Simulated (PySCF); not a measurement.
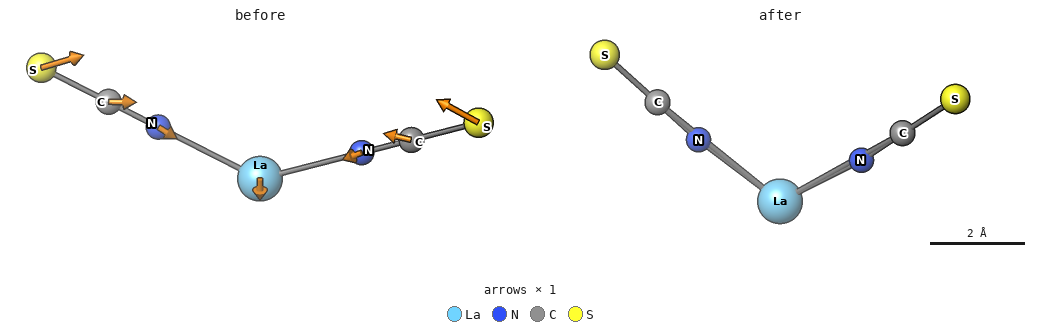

The structure of LaC2N2S2 (charge +1) before (left) and after (right) a relaxation, at one scale. The orange arrows give the displacements, at their true length.

A ball-and-stick model, seen at a tilt.

Computed with RKS PBE0, La def2-SVP with ECP46, N def2-SVP, C def2-SVP, S def2-SVP; non-relativistic Hamiltonian with scalar-relativistic core potentials; density fitting in PySCF 2.14.0.

The input:
```
mol = gto.M(atom='''
La     0.00000     0.00000    -0.78558
N      2.22400    -0.00000     0.20972
C      3.31020    -0.00000     0.69582
S      4.77980    -0.00000     1.35352
N     -2.22400     0.00000     0.20972
C     -3.31020     0.00000     0.69582
S     -4.77980     0.00000     1.35352''',
    basis={'La': 'def2-SVP', 'N': 'def2-SVP', 'C': 'def2-SVP', 'S': 'def2-SVP'},
    ecp={'La': 'def2-SVP'},
    charge=1, spin=0)
mf = dft.RKS(mol, xc='PBE0')
mf.grids.atom_grid = (50, 194)  # f atoms: at least (60, 302), unpruned
mf = mf.density_fit()  # La def2-universal-JKFIT, N def2-universal-JKFIT, C def2-universal-JKFIT, S def2-universal-JKFIT
mf.conv_tol = 1e-08; mf.max_cycle = 55
mf.kernel(dm0)
# quasi-Newton relaxation in Cartesian coordinates to a largest gradient under 0.00045 Eh/bohr, steps kept in the point group
```

Run as
```bash
OMP_NUM_THREADS=2 python run.py
```

Q: Describe what moved and what it gained.

A: The largest moves after the best rigid fit, 1.06 Å, are those of S4 and S7. By element the largest moves are S 1.06 Å, C 0.64 Å, La 0.58 Å, N 0.51 Å. Among the contacts that change: La1–N2 2.437 → 2.214 Å, La1–C3 3.627 → 3.429 Å, C3–S4 1.610 → 1.558 Å, N2–C3 1.190 → 1.219 Å. Among the angles between lasting bonds that change: N2–La1–N5 131.8° → 107.2°, La1–N5–C6 180.0° → 173.8°. Over 16 geometry steps the energy falls by 20.3 kcal/mol. Largest force component: 3.9 eV/Å at the start, 0.017 eV/Å at the end.

Time and hardware: the PySCF run behind this (7 atoms in its input) took 3.1 min on 2 threads of Intel Xeon. The host was shared with other jobs, which can slow a run.
